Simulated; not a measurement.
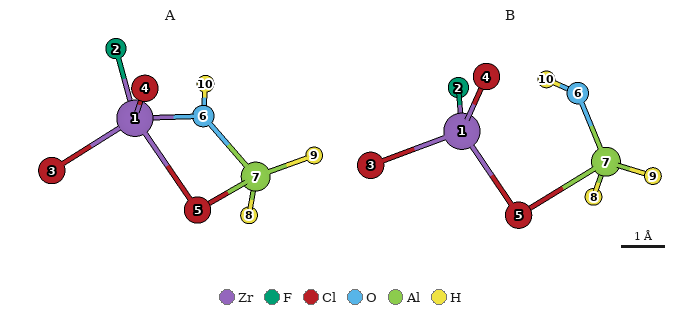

Two geometries of ZrAlH₃OCl₃F, drawn at one scale. One is the start of a relaxation, the other its converged end. Style: ball-and-stick. Shown at a tilt.

Theory: RKS PBE/def2-SVP. Set-up: no spin polarisation; force threshold 0.03 eV/Å; at most 50 steps.

Question: Which geometry has the lower energy?

Answer: Structure A is the relaxed one. The run was meant to prepare an end point of a later path (reaction) calculation, from a guessed geometry; whether the relaxed structure still is that end point isn't judged here. The energy falls by 117.7 kJ/mol in 16 geometry steps. Largest force component: 1.1 eV/Å at the start, 0.021 eV/Å at the end. The atom that moves furthest after the best rigid fit is F2 (1.11 Å). Largest moves by element: F 1.11 Å, Cl 1.08 Å, O 0.98 Å, H 0.58 Å, Zr 0.47 Å, Al 0.46 Å. Near-neighbour distances that change, for instance: Zr1–O6 3.251 → 2.132 Å, Cl5–Al7 2.814 → 2.320 Å, Zr1–H10 3.131 → 2.728 Å, Zr1–Cl5 2.404 → 2.648 Å. New bonds form, among them: Zr1–O6 (3.25 → 2.13 Å). Bond angles that change, for instance: F2–Zr1–Cl5 112.1° → 153.9°, Cl4–Zr1–Cl5 113.3° → 93.5°, F2–Zr1–Cl4 113.0° → 100.9°. Among other motions, torsion angles change about O6–Al7 by about 100°, Zr1–Cl5 by about 35°.

Timing: the PBE/def2-SVP relaxation behind this (10 atoms in its input) took 59 s of wall time on 4 threads of Arm Neoverse V1, with a peak memory of 0.25 GiB. Launch command: `dft run input.yaml --threads 4 --pin off --max-ram 5120MiB --backend cpu --events-out ev --progress --plain --runs-dir out`. The host was shared, so the time is rough. The program was a development build.
